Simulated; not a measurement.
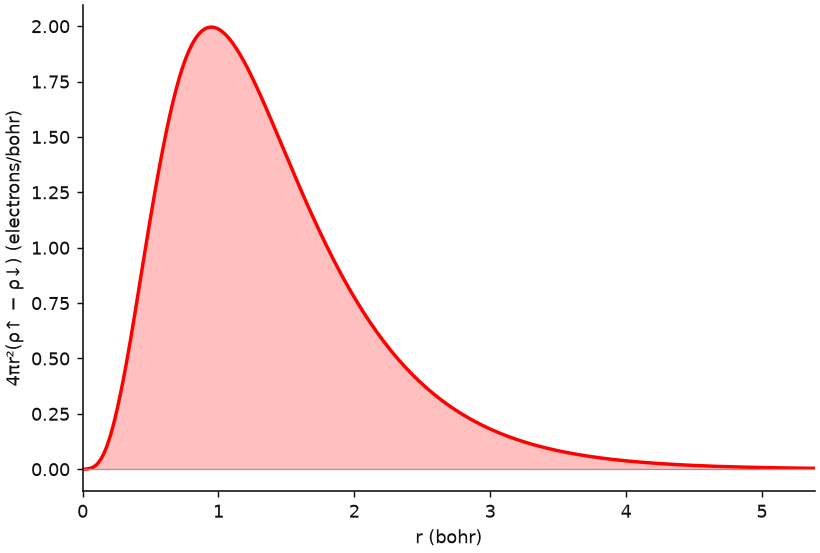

The neutral nitrogen atom in the configuration [He] 2s2 2p3 (high spin). The calculation used the in-house radial solver at this level: non-relativistic Kohn-Sham, r2SCAN, spin-polarised, spherical densities, point nucleus.

The plot shows the radial spin density.

> What does the plot show?

The curve integrates to 3 unpaired electrons, held by 2p (+3). Its largest value, 2.00 electrons/bohr, lies near r = 0.95 bohr. Regions of the opposite sign are negligible. At the nucleus the spin density is 0.110 bohr⁻³.

Run time: the run behind this took 0.16 s (wall time) on one thread (processor not recorded).
